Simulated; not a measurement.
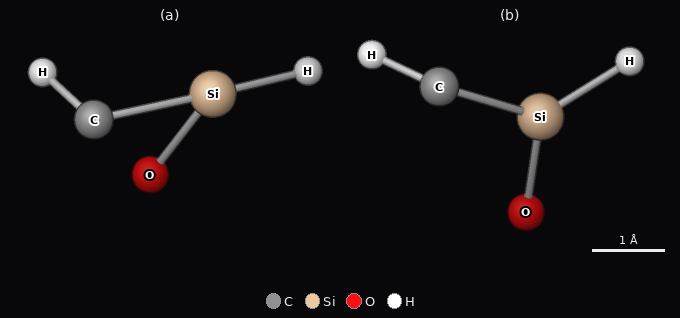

The structure of CH$_{2}$OSi before (left) and after (right) a relaxation, at one scale.

A ball-and-stick model, seen at a tilt.

Level of theory: RKS PBE0-D4/def2-TZVP.

Input
```yaml
crystal:
  periodic: [false, false, false]
  atoms:
    - {symbol: C, position_ang: [-0.605690, -0.664220, 0.742750]}
    - {symbol: Si, position_ang: [0.339570, 0.665650, 0.017270]}
    - {symbol: O, position_ang: [0.674840, -0.857670, -0.292140]}
    - {symbol: H, position_ang: [-1.484280, -0.890910, 0.119090]}
    - {symbol: H, position_ang: [1.075560, 1.747150, -0.586970]}
basis:
  gaussian: {orbitals: def2-TZVP}
hamiltonian: {xc: pbe0, dispersion: d4}
relax: {f_tol: 0.005, max_steps: 200}
```

Command:
```bash
dft run in.yaml --threads 2 --pin off --events-out ev --progress --plain --max-ram 4352MiB
```

**What changed between the two?**

The largest move after the best rigid fit is that of O3, 0.81 Å. By element the largest moves are O 0.81 Å, Si 0.50 Å, C 0.48 Å, H 0.42 Å. Near-neighbour distances that change, for instance: C1–O3 1.658 → 2.740 Å, Si2–O3 1.590 → 1.530 Å, Si2–H5 1.441 → 1.483 Å, C1–H4 1.101 → 1.091 Å. Among the angles between lasting bonds that change: C1–Si2–H5 178.7° → 117.9°, C1–Si2–O3 58.5° → 111.4°, Si2–C1–H4 110.2° → 128.3°. After 19 accepted moves (20 points after the start) the energy has fallen by 6.84 kcal/mol. The largest force component goes from 1.3 to 0.0048 eV/Å. The line search rejected the trial step at point 7 of the run, counted from 0. Cost: 31 s on 2 threads of Arm Neoverse V1, with other jobs on the host.
